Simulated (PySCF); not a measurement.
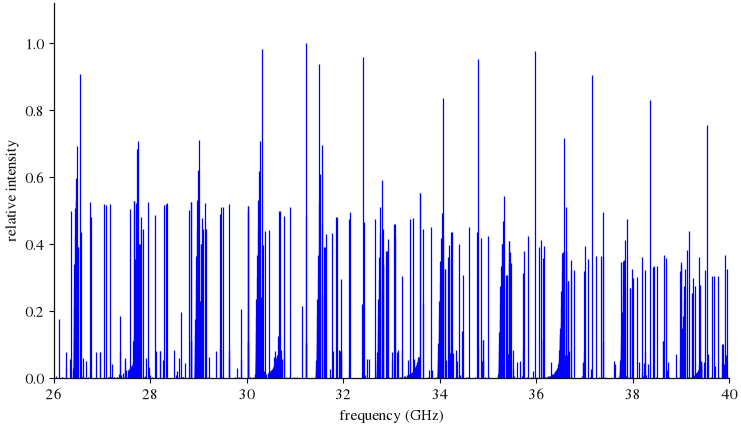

Simulated rotational absorption lines between 26 and 40 GHz at 10 K: rigid rotor with the equilibrium constants and dipole of one optimised conformer (PBE0-D3(BJ)/def2-SVP, PySCF), commonest isotopes; no centrifugal distortion, hyperfine structure, internal rotation or nuclear-spin weights; lines within 1 MHz of each other are summed.

Question: Which molecule gives this spectrum?
A. C₃H₈O₃S, SMILES CCCS(=O)(=O)O
B. C₇H₁₁PSi, SMILES C[Si@H](P)c1ccccc1
C. C₅H₅Cl, SMILES C#C/C=C\CCl

Answer: Option B. Rotational constants A, B, C = 2.089, 0.6624, 0.5942 GHz, |μa|, |μb|, |μc| = 1.49, 0.72, 0.15 D.

Known limits of this run: coarse grid, loose stop and no frequency check, small forces are noise and the end may be a saddle.

Run times: 3 timed runs behind this (PBE0-D3(BJ)/def2-SVP geometry optimisation; inputs of 11 to 20 atoms) took 18 s to 4 min of wall time each, on one thread (processor not recorded).
